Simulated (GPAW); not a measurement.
# 2H-TaSSe monolayer: simulated STM images

Wanted: filled- and empty-state images of 2H-TaSSe monolayer, with its work function.

Main program and level: GPAW 26.7.0; GPAW, PAW setups; layer in a repeated cell with vacuum, relaxation of atoms and in-plane cell, in the first sound run; inputs show where later runs differ.

## Step 1: Set-up

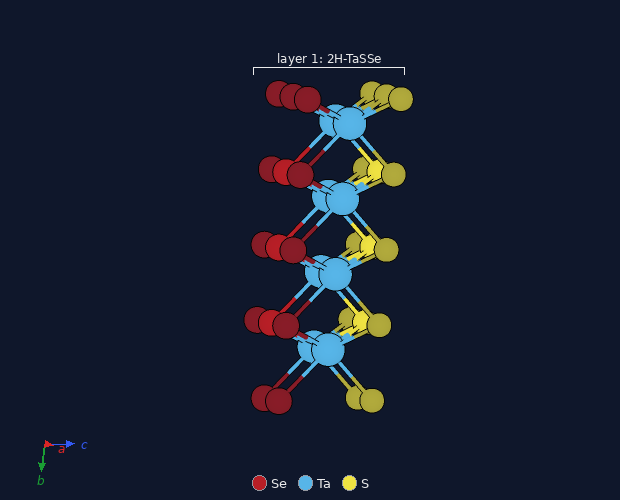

The cell as given, from the side, with the c axis across the page (selenium red, tantalum blue, sulfur yellow). 1×3×1 cells are drawn. Some periodic images of atoms are drawn too.

The cell holds 3 atoms: 1 Se, 1 Ta and 1 S. Cell: a = 3.405 Å, b = 3.405 Å, c = 19.625 Å, α = 90.0°, β = 90.0°, γ = 120.0°. Vacuum lies along c.

Coordinates:

```
Se Ta S
1.0
     3.40500    0.00000    0.00000
    -1.70250    2.94882    0.00000
     0.00000    0.00000   19.62450
Se Ta S
1 1 1
Direct
  0.33333 0.66667 0.40765
  0.00000 0.00000 0.50564
  0.33333 0.66667 0.59235
```

## Step 2: Relaxation

Forces are removed first; all later runs use this geometry.

The input, run.py:

```python
import json
import numpy as np
from ase import Atoms
from ase.filters import FrechetCellFilter
from ase.optimize import BFGS
from gpaw import GPAW, PW

slab = Atoms(
    ['Se', 'Ta', 'S'],
    positions=[
        [-0.00000, 1.96588, 8.00000],
        [0.00000, 0.00000, 9.92297],
        [-0.00000, 1.96588, 11.62454]],
    cell=[[3.405, 0.0, 0.0], [-1.7025, 2.94882, 0.0], [0.0, 0.0, 19.6245]],
    pbc=[True, True, True])

slab.calc = GPAW(mode=PW(600), xc='PBE', kpts={'size': (9, 9, 1), 'gamma': True},
                 occupations={'name': 'fermi-dirac', 'width': 0.05}, nbands='160%',
                 convergence={'density': 1e-05}, maxiter=200,
                 symmetry={'tolerance': 1e-3}, txt='slab.txt')
result = {}
# The in-plane cell is free; stress needs a cell that repeats along all three vectors
path = []
opt = BFGS(FrechetCellFilter(slab, mask=[1, 1, 0, 0, 0, 1]), maxstep=0.2)
opt.attach(lambda: path.append((slab.get_potential_energy(), slab.positions.tolist(), slab.get_forces().tolist())))
result['relaxed'] = bool(opt.run(fmax=0.02, steps=45))
result['path'] = path
result['cell'] = slab.cell.tolist()
print('in-plane lattice', slab.cell.cellpar().round(4)[[0, 1, 5]])
energy = slab.get_potential_energy()
fermi = slab.calc.get_fermi_level()
v = slab.calc.get_electrostatic_potential().mean((0, 1)) - fermi
n = slab.calc.get_pseudo_density().mean((0, 1))
L = slab.cell[2, 2]
z = np.arange(len(v)) * L / len(v)
low, high = slab.positions[:, 2].min(), slab.positions[:, 2].max()
below, above = np.interp([low - 5.8, high + 5.8], z, v)
slopes = [np.interp(x, z, np.gradient(v, z)) for x in (low - 5.8, high + 5.8)]
eps = np.array([[slab.calc.get_eigenvalues(k, s) for k in range(len(slab.calc.get_ibz_k_points()))]
                for s in range(slab.calc.get_number_of_spins())]) - fermi
top, bottom = eps[eps < 0].max(), eps[eps > 0].min()
dipole = slab.get_dipole_moment()[2]
print(f'energy {energy:.4f} eV, Fermi level {fermi:.4f} eV, dipole {dipole:.5f} e A')
print(f'potential 5.8 A off the faces, from the Fermi level: lower {below:.4f} eV, upper {above:.4f} eV')
print(f'slope of the potential there: lower {slopes[0]:.5f}, upper {slopes[1]:.5f} eV/A')
print(f'nearest levels on the mesh: {top:.4f} and {bottom:.4f} eV')
print('magnetic moment', round(slab.get_magnetic_moment(), 3))
result.update(energy=energy, fermi=fermi, dipole=dipole, below=below, above=above, slopes=slopes, edges=[top, bottom],
              z=z.tolist(), v=v.tolist(), n=n.tolist(), positions=slab.positions.tolist(),
              forces=slab.get_forces(apply_constraint=False).tolist(), moments=slab.get_magnetic_moments().tolist())
json.dump(result, open('result.json', 'w'))
```

Command:

```sh
OMP_NUM_THREADS=1 OPENBLAS_NUM_THREADS=1 python run.py
```

Log:

```text
Step          Energy          fmax
BFGS:    0      -19.759456        2.493265
BFGS:    1      -19.936350        2.082757
BFGS:    2      -20.220577        0.873657
BFGS:    3      -20.257925        0.351303
BFGS:    4      -20.264170        0.342093
BFGS:    5      -20.279716        0.139844
BFGS:    6      -20.281321        0.070097
BFGS:    7      -20.281583        0.025596
BFGS:    8      -20.281597        0.011065
in-plane lattice [  3.4091   3.4091 120.    ]
energy -20.2709 eV, Fermi level -1.5877 eV, dipole -0.01889 e A
potential 5.8 A off the faces, from the Fermi level: lower 5.5690 eV, upper 5.6522 eV
slope of the potential there: lower -0.01735, upper -0.01735 eV/A
nearest levels on the mesh: -0.0358 and 0.0078 eV
magnetic moment 0.0
```

Elapsed: 3.9 min, on 1 thread of Arm Neoverse V1, shared host; peak memory 0.35 GiB.

This step gave:

```yaml
dipole_along_the_normal: -0.01889 e·Å
levels_nearest_the_fermi_level_on_the_mesh: -0.03583, 0.007779 eV from the Fermi level
```

The electrostatic potential energy of an electron (without an applied field's), less the Fermi level, planar mean by z:

```
z (Å)  electrostatic potential energy of an electron (without an applied field's), less the Fermi level, planar mean (eV)
    0                                                                                                                5.61
    2                                                                                                                5.58
    4                                                                                                                5.54
    6                                                                                                                5.44
    8                                                                                                               -15.0
   10                                                                                                               -19.4
   12                                                                                                               -1.38
   14                                                                                                                5.70
   16                                                                                                                5.67
   18                                                                                                                5.64
```

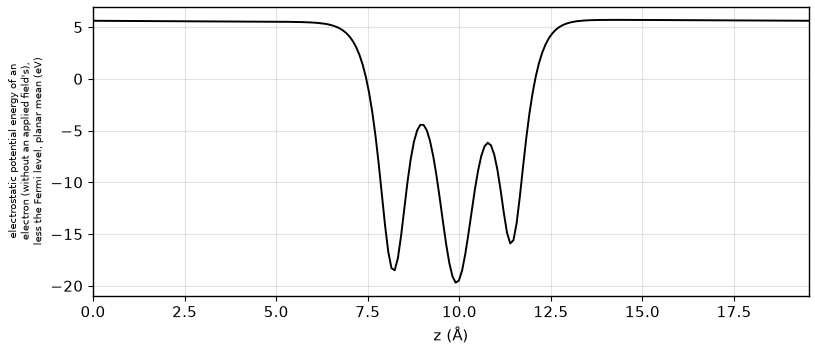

Electrostatic potential energy of an electron (without an applied field's), less the Fermi level, planar mean against z.

The pseudo valence density, planar mean by z:

```
z (Å)  pseudo valence density, planar mean (e/Å³)
    4                                      8.2e-6
    5                                      1.7e-4
    6                                     0.00347
    7                                      0.0705
    8                                       0.282
    9                                       0.396
   10                                        1.13
   11                                       0.466
   12                                       0.285
   13                                      0.0178
   14                                      7.1e-4
   15                                      3.1e-5
```

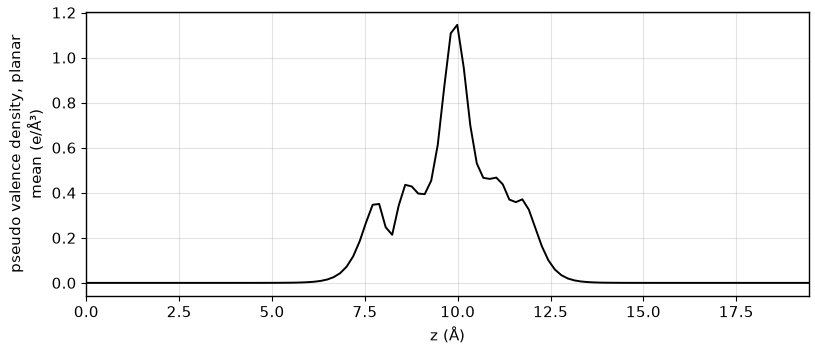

Pseudo valence density, planar mean, plotted against z.

The relaxation lowered the energy of the cell by 0.527 eV (energies extrapolated to zero smearing; the optimiser's log prints free energies). The largest force left on a free atom is 0.011 eV/Å.

## Step 3: Plane waves, PBE

The work function is the vacuum plateau of the electrostatic potential less the Fermi level; a dipole layer lets the two faces have plateaus of their own.

This step: GPAW, PAW setups; slab in vacuum (GPAW 26.7.0).

The cell differs from the one that the last finished run ended in (c 19.625 → 19.234 Å).

The input, run.py:

```python
import json
import numpy as np
from ase import Atoms
from ase.dft.stm import STM
from gpaw import GPAW, PW

slab = Atoms(
    ['Se', 'Ta', 'S'],
    positions=[
        [-0.00000, 1.96823, 8.00000],
        [-0.00000, 0.00000, 9.72529],
        [-0.00000, 1.96823, 11.23414]],
    cell=[[3.40907, 0.0, 0.0], [-1.70453, 2.95234, 0.0], [0.0, 0.0, 19.2341]],
    pbc=[True, True, False])

slab.calc = GPAW(mode=PW(400), xc='PBE', kpts={'size': (9, 9, 1), 'gamma': True},
                 occupations={'name': 'fermi-dirac', 'width': 0.05}, nbands='160%',
                 convergence={'density': 1e-05}, maxiter=200,
                 poissonsolver={'dipolelayer': 'xy'},
                 symmetry={'tolerance': 1e-3}, txt='slab.txt')
result = {}
energy = slab.get_potential_energy()
fermi = slab.calc.get_fermi_level()
v = slab.calc.get_electrostatic_potential().mean((0, 1)) - fermi
n = slab.calc.get_pseudo_density().mean((0, 1))
L = slab.cell[2, 2]
z = np.arange(len(v)) * L / len(v)
low, high = slab.positions[:, 2].min(), slab.positions[:, 2].max()
below, above = np.interp([low - 5.8, high + 5.8], z, v)
slopes = [np.interp(x, z, np.gradient(v, z)) for x in (low - 5.8, high + 5.8)]
eps = np.array([[slab.calc.get_eigenvalues(k, s) for k in range(len(slab.calc.get_ibz_k_points()))]
                for s in range(slab.calc.get_number_of_spins())]) - fermi
top, bottom = eps[eps < 0].max(), eps[eps > 0].min()
dipole = slab.get_dipole_moment()[2]
print(f'energy {energy:.4f} eV, Fermi level {fermi:.4f} eV, dipole {dipole:.5f} e A')
print(f'potential 5.8 A off the faces, from the Fermi level: lower {below:.4f} eV, upper {above:.4f} eV')
print(f'slope of the potential there: lower {slopes[0]:.5f}, upper {slopes[1]:.5f} eV/A')
print(f'nearest levels on the mesh: {top:.4f} and {bottom:.4f} eV')
print('magnetic moment', round(slab.get_magnetic_moment(), 3))
result.update(energy=energy, fermi=fermi, dipole=dipole, below=below, above=above, slopes=slopes, edges=[top, bottom],
              z=z.tolist(), v=v.tolist(), n=n.tolist(), positions=slab.positions.tolist(),
              forces=slab.get_forces(apply_constraint=False).tolist(), moments=slab.get_magnetic_moments().tolist())

# Images need the states of the whole zone, up to time reversal
slab.calc = slab.calc.fixed_density(symmetry={'point_group': False}, txt='states.txt', nbands='250%',
                                    convergence={'bands': 'CBM+1.3'})
stm = STM(slab)
result['stm'] = []
for bias in [-1.0, 1.0]:
    height = high + 3.5
    current = stm.get_averaged_current(bias, height)
    x, y, h = stm.scan(bias, current)
    i, f = divmod(height / L * stm.ldos.shape[2], 1)
    I = abs((1 - f) * stm.ldos[:, :, int(i)] + f * stm.ldos[:, :, int(i) + 1])
    print(f'bias {bias} V: mean current at 3.5 A {current:.4e}, corrugation {np.ptp(h):.4f} A')
    result['stm'].append(dict(bias=bias, current=current, h=(h - high).tolist(), I=I.tolist()))
json.dump(result, open('result.json', 'w'))
```

Log:

```text
energy -20.2415 eV, Fermi level -1.5076 eV, dipole -0.01376 e A
potential 5.8 A off the faces, from the Fermi level: lower 5.4886 eV, upper 5.7374 eV
slope of the potential there: lower -0.00000, upper 0.00003 eV/A
nearest levels on the mesh: -0.0360 and 0.0078 eV
magnetic moment 0.0
bias -1.0 V: mean current at 3.5 A 2.5121e-06, corrugation 0.4558 A
bias 1.0 V: mean current at 3.5 A 1.0130e-05, corrugation 0.1912 A
```

Run time: 62 s. Hardware: 1 thread; peak memory 0.34 GiB.

Numbers from this step:

```yaml
dipole_along_the_normal: -0.01376 e·Å
levels_nearest_the_fermi_level_on_the_mesh: -0.03602, 0.007770 eV from the Fermi level
upper_work_function: 5.737 eV
lower_work_function: 5.489 eV
corrugation_minus_1: 0.4558 Å
corrugation_1: 0.1912 Å
```

Electrostatic potential energy of an electron (without an applied field's), less the Fermi level, planar mean against z:

```
z (Å)  electrostatic potential energy of an electron (without an applied field's), less the Fermi level, planar mean (eV)
    0                                                                                                                5.61
    2                                                                                                                5.49
    4                                                                                                                5.49
    6                                                                                                                5.37
    8                                                                                                               -18.5
   10                                                                                                               -16.1
   12                                                                                                                1.75
   14                                                                                                                5.73
   16                                                                                                                5.74
   18                                                                                                                5.74
```

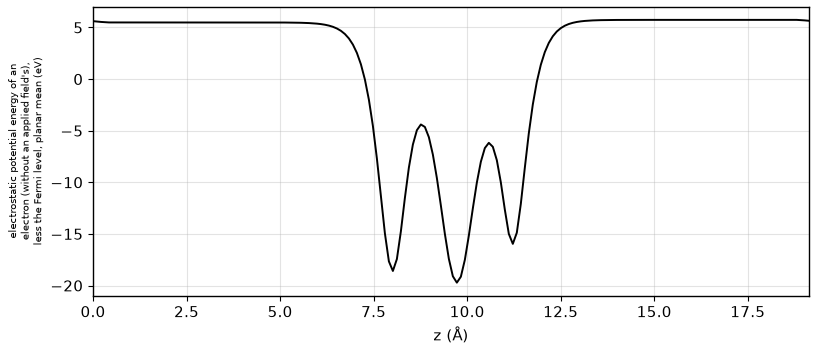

Electrostatic potential energy of an electron (without an applied field's), less the Fermi level, planar mean, plotted against z.

The pseudo valence density, planar mean by z:

```
z (Å)  pseudo valence density, planar mean (e/Å³)
    4                                      1.5e-5
    5                                      3.2e-4
    6                                     0.00628
    7                                       0.124
    8                                       0.240
    9                                       0.420
   10                                       0.896
   11                                       0.434
   12                                       0.195
   13                                     0.00956
   14                                      3.9e-4
   15                                      1.6e-5
```

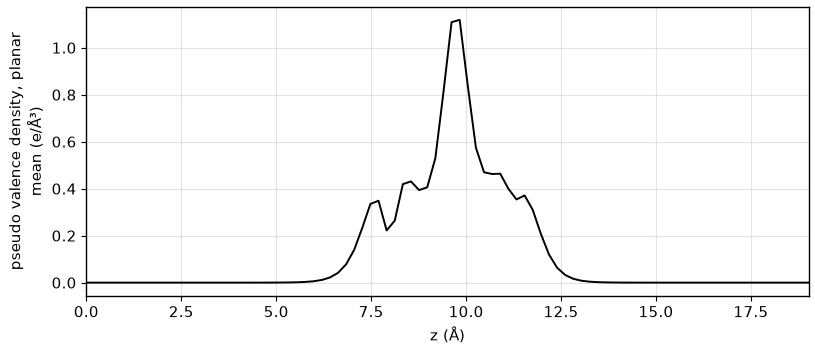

Pseudo valence density, planar mean, plotted against z.

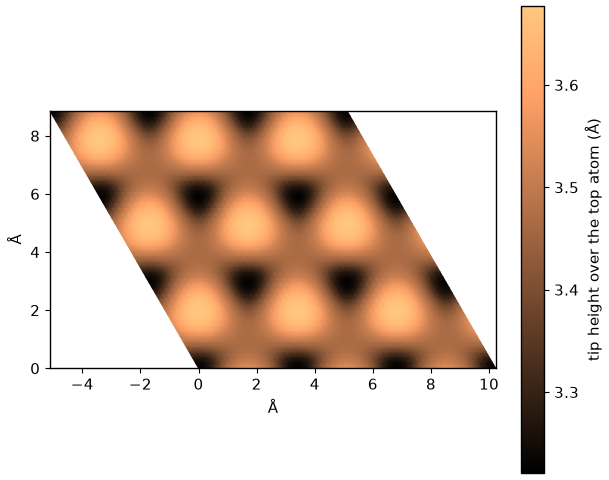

Tip height over the top atom over a1 and a2. Sample bias -1 V, constant current at the mean current 3.5 Å over the top atom. The cell is repeated, with its origin at the lower left corner.

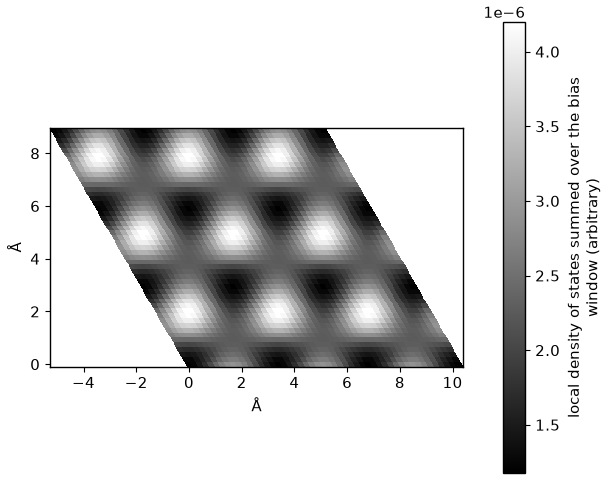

Local density of states summed over the bias window over a1 and a2. Sample bias -1 V, constant height 3.5 Å over the top atom. The cell is repeated, with its origin at the lower left corner.

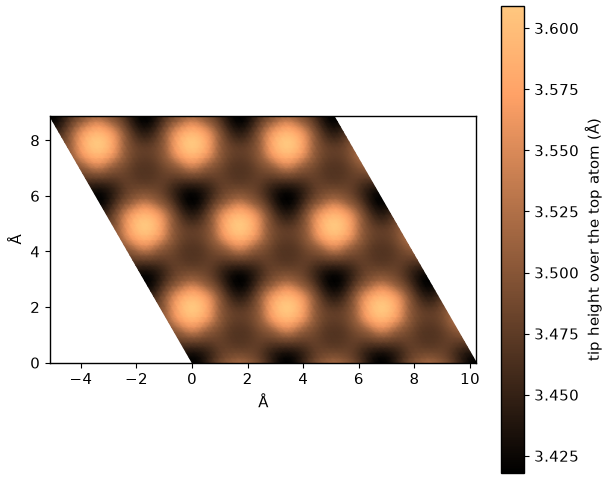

Tip height over the top atom over a1 and a2. Sample bias 1 V, constant current at the mean current 3.5 Å over the top atom. The cell is repeated, with its origin at the lower left corner.

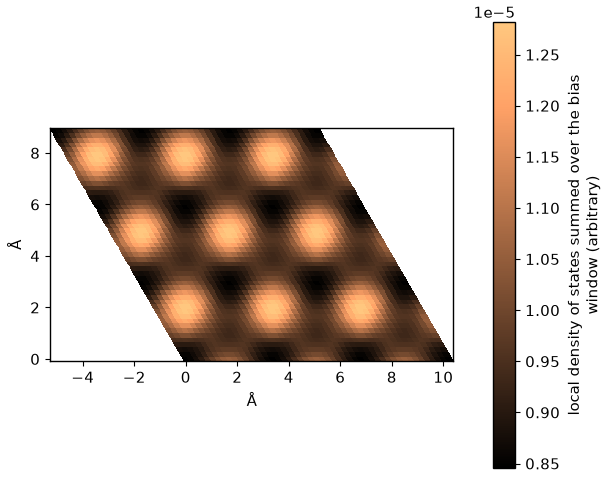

Local density of states summed over the bias window over a1 and a2. Sample bias 1 V, constant height 3.5 Å over the top atom. The cell is repeated, with its origin at the lower left corner.

The potential is flat to 2.6e-5 eV/Å where it is read, so the vacuum is wide enough.

## Step 4: Results

| Quantity | Value |
| --- | --- |
| work function, upper and lower face | 5.737 and 5.489 eV |
| dipole along the normal | -0.0138 e Å |
| corrugation at -1 V | 0.456 Å |
| corrugation at 1 V | 0.191 Å |

**Reading.** The corrugation at constant current is largest at -1 V, where the tip height varies by 0.46 Å over the cell. Negative sample bias images filled states, positive bias empty ones. The two faces differ by 0.25 eV, the step that the slab's dipole makes (e p/(ε0 A) gives 0.25 eV), so the dipole layer is needed. The images are of Tersoff-Hamann type: an s-wave tip, no tip-sample forces, heights closer than in a microscope. The relaxation of atoms and cell ran in a fully periodic cell without the dipole layer, so the atoms of this polar layer felt a small spurious field. The cell holds an odd number of electrons, so without spin polarisation it must come out metallic and without a moment, whatever its true state. The layer's cell and atoms come from the relaxation; spin-orbit coupling and temperature are left out.

[Logs are printed without paths, hosts, clocks, repeated set-up lines and the standing remarks that a program may print on its own settings, such as how far it seeks lower states.]

[Hosts, paths, dates, database ids (printed as entryN), source tags and the programs' standing remarks are cut or masked in the printed files.]
